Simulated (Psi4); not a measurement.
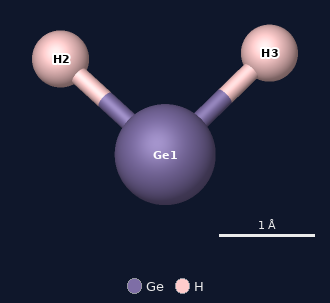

The structure (ball-and-stick view, seen at a tilt; atoms are numbered from 1 in the order of the input). Sticks mark near contacts. Bond lengths as drawn: Ge–H 1.61 Å.

# Run report: GeH$_{2}$, optimise calculation

- system: GeH$_{2}$, SMILES [H][Ge][H]
- method: BLYP/STO-3G, RKS, dispersion D4 (Psi4 1.11)

The run did not end well. The geometry comes from this level: GFN2-xTB.

**Input file (calc.in)**
```
memory 1600 MB

molecule {
  0 1
  Ge     0.004590    -0.009050    -0.781020
  H      1.098840    -0.017820     0.398440
  H     -1.103430     0.026870     0.382580
  symmetry c1
}

set basis STO-3G
set reference rks
set geom_maxiter 60
set level_shift 0.3
set level_shift_cutoff 1e-09
set d_convergence 1e-06
set maxiter 150

energy_value, wavefunction = opt('blyp-d4', return_wfn=True)
print_variables()
```

Command:
```bash
psi4 -n 1 calc.in calc.out
```

**The program's output**
```
Psi4 1.11 release

gradient() will perform analytic gradient computation.

   => Loading Basis Set <=

    Name: STO-3G
    Role: ORBITAL
    Keyword: BASIS

   => BLYP-D4(BJ,EEQ)ATM: Empirical Dispersion <=

        a1 =       0.444889
        a2 =       4.093301
       alp =      16.000000
        s6 =       1.000000
        s8 =       2.340767
        s9 =       1.000000
        ga =       3.000000
        gc =       2.000000
        wf =       6.000000

         ---------------------------------------------------------
                                   SCF
                              RKS Reference
                        1 Threads,   1525 MiB Core
         ---------------------------------------------------------

  ==> Geometry <==

    Molecular point group: c1
    Full point group: Cs

    Geometry (in Angstrom), charge = 0, multiplicity = 1:

       Center              X                  Y                   Z               Mass
    ------------   -----------------  -----------------  -----------------  -----------------
         GE          -0.000190056305    -0.031098872425     0.000000000000    73.921177761000
         H           -1.094391641014     1.148438646698     0.000000000000     1.007825032230
         H            1.108331745145     1.132577604312    -0.000000000000     1.007825032230

  Running in c1 symmetry.

  Rotational constants: A =      6.89453  B =      6.25864  C =      3.28061 [cm^-1]
  Rotational constants: A = 206692.72864  B = 187629.20120  C =  98350.07549 [MHz]
  Nuclear repulsion =   21.301569509305626

  Charge       = 0
  Multiplicity = 1
  Electrons    = 34
  Nalpha       = 17
  Nbeta        = 17

  ==> Algorithm <==

  SCF Algorithm Type is DF.
  DIIS enabled.
  MOM disabled.
  Fractional occupation disabled.
  Guess Type is SAD.
  Energy threshold   = 1.00e-08
  Density threshold  = 1.00e-06
  Integral threshold = 1.00e-12

  ==> Primary Basis <==

  Basis Set: STO-3G
    Blend: STO-3G
    Number of shells: 10
    Number of basis functions: 20
    Number of Cartesian functions: 21
    Spherical Harmonics?: true
    Max angular momentum: 2

  ==> DFT Potential <==

   => LibXC <=

    Version 7.1.2

   => Composite Functional: BLYP-D4BJEEQATM <=

    BLYP GGA Exchange-Correlation Functional

    Deriv               =              1
    GGA                 =           TRUE
    Meta                =          FALSE

    Exchange Hybrid     =          FALSE
    MP2 Hybrid          =          FALSE

   => Exchange Functionals <=

    1.0000     XC_GGA_X_B88

   => Correlation Functionals <=

    1.0000     XC_GGA_C_LYP

   => LibXC Density Thresholds  <==

    XC_GGA_C_LYP:  1.00E-14
    XC_GGA_X_B88:  1.00E-15

   => Molecular Quadrature <=

    Radial Scheme          =       TREUTLER
    Pruning Scheme         =           NONE
    Nuclear Scheme         =       TREUTLER

    Blocking Scheme        =         OCTREE
    BS radius alpha        =              1
    Pruning alpha          =              1
    Radial Points          =             75
    Spherical Points       =            302
    Total Points           =          63799
    Total Blocks           =            542
    Max Points             =            255
    Max Functions          =             20
    Weights Tolerance      =       1.00E-15

   => Loading Basis Set <=

    Name: (STO-3G AUX)
    Role: JKFIT
    Keyword: DF_BASIS_SCF

  ==> Integral Setup <==

  DFHelper Memory: AOs need 0.002 GiB; user supplied 1.090 GiB.
  SCF_SUBTYPE=INCORE selected. In-core MEM_DF algorithm will be used.
  Using in-core AOs.

  ==> MemDFJK: Density-Fitted J/K Matrices <==

    J tasked:                   Yes
    K tasked:                    No
    wK tasked:                   No
    Memory [MiB]:              1115
    Algorithm:                 Core
    Schwarz Cutoff:           1E-12
    Mask sparsity (%):       0.0000
    Fitting Condition:        1E-10

   => Auxiliary Basis Set <=

  Basis Set: (STO-3G AUX)
    Blend: DEF2-UNIVERSAL-JKFIT
    Number of shells: 72
    Number of basis functions: 302
    Number of Cartesian functions: 411
    Spherical Harmonics?: true
    Max angular momentum: 5

  Cached 100.0% of DFT collocation blocks in 0.028 [GiB].

  Minimum eigenvalue in the overlap matrix is 3.3301242972E-01.
  Reciprocal condition number of the overlap matrix is 1.8528418989E-01.
    Using symmetric orthogonalization.

  ==> Pre-Iterations <==

  SCF Guess: Superposition of Atomic Densities via on-the-fly atomic UHF (no occupation information).

   -------------------------
    Irrep   Nso     Nmo
   -------------------------
     A         20      20
   -------------------------
    Total      20      20
   -------------------------

  ==> Iterations <==

                           Total Energy        Delta E     RMS |[F,P]|

   @DF-RKS iter SAD: -2052.15608808953357   -2.05216e+03   0.00000e+00
   @DF-RKS iter   1: -2053.76259400266872   -1.60651e+00   2.86206e-02 DIIS/ADIIS/SHIFT
   @DF-RKS iter   2: -2053.99283152071075   -2.30238e-01   1.17073e-02 DIIS/ADIIS/SHIFT
   @DF-RKS iter   3: -2054.03023886505844   -3.74073e-02   2.35467e-03 DIIS/ADIIS/SHIFT
   @DF-RKS iter   4: -2054.03272477932705   -2.48591e-03   4.03573e-04 DIIS/ADIIS/SHIFT
   @DF-RKS iter   5: -2054.03292070687394   -1.95928e-04   2.43215e-04 DIIS/ADIIS/SHIFT
   @DF-RKS iter   6: -2054.03304611455042   -1.25408e-04   2.23356e-04 DIIS/ADIIS/SHIFT
   @DF-RKS iter   7: -2054.03311457849122   -6.84639e-05   2.46153e-04 DIIS/ADIIS/SHIFT
   @DF-RKS iter   8: -2054.03310208638095    1.24921e-05   4.11971e-04 DIIS/ADIIS/SHIFT
   @DF-RKS iter   9: -2054.03310098336760    1.10301e-06   4.40548e-04 DIIS/ADIIS/SHIFT
[... 131 lines of further cycles ...]
   @DF-RKS iter 141: -2054.03363097403962    8.55088e-06   2.84960e-04 DIIS/ADIIS/SHIFT
   @DF-RKS iter 142: -2054.03364540452185   -1.44305e-05   2.15759e-04 DIIS/ADIIS/SHIFT
   @DF-RKS iter 143: -2054.03365625991910   -1.08554e-05   1.80545e-04 DIIS/ADIIS/SHIFT
   @DF-RKS iter 144: -2054.03366673527944   -1.04754e-05   1.48927e-04 DIIS/ADIIS/SHIFT
   @DF-RKS iter 145: -2054.03367590993776   -9.17466e-06   1.20530e-04 DIIS/ADIIS/SHIFT
   @DF-RKS iter 146: -2054.03367303480900    2.87513e-06   1.69425e-04 DIIS/ADIIS/SHIFT
   @DF-RKS iter 147: -2054.03367392262953   -8.87821e-07   1.69572e-04 DIIS/ADIIS/SHIFT
   @DF-RKS iter 148: -2054.03367100995138    2.91268e-06   1.92892e-04 DIIS/ADIIS/SHIFT
   @DF-RKS iter 149: -2054.03366749062025    3.51933e-06   2.10245e-04 DIIS/ADIIS/SHIFT
   @DF-RKS iter 150: -2054.03366339857712    4.09204e-06   2.26014e-04 DIIS/ADIIS/SHIFT

PsiException: Could not converge SCF iterations in 150 iterations.

  Failed to converge.

psi4.driver.p4util.exceptions.SCFConvergenceError: Could not converge SCF iterations in 150 iterations.

Printing out the relevant lines from the Psithon --> Python processed input file:
    core.set_global_option("GEOM_MAXITER", 60)
    core.set_global_option("LEVEL_SHIFT", 0.3)
    core.set_global_option("LEVEL_SHIFT_CUTOFF", 1e-09)
    core.set_global_option("D_CONVERGENCE", 1e-06)
    core.set_global_option("MAXITER", 150)
--> energy_value, wavefunction = opt('blyp-d4', return_wfn=True)
    print_variables()

!-------------------------------------------------------!
!                                                       !
!  Could not converge SCF iterations in 150 iterations. !
!                                                       !
!-------------------------------------------------------!

    Psi4 run time: 0:00:10.62
```

**What the run reported**

| quantity | value |
| --- | --- |
| outcome | not converged |
| hardware | 1 thread of Intel Xeon @ 2.80GHz (Skylake/Cascade Lake), 24 GiB of memory available, shared host |
| wall time | 12 s |
| peak memory | 0.25 GiB |

**What went wrong**

The run did not converge: “Could not converge SCF iterations in 150 iterations.” Its last values aren't those of a finished run. Also noted for this run: occupations held by overlap or a lasting level shift; may not be the lowest state.
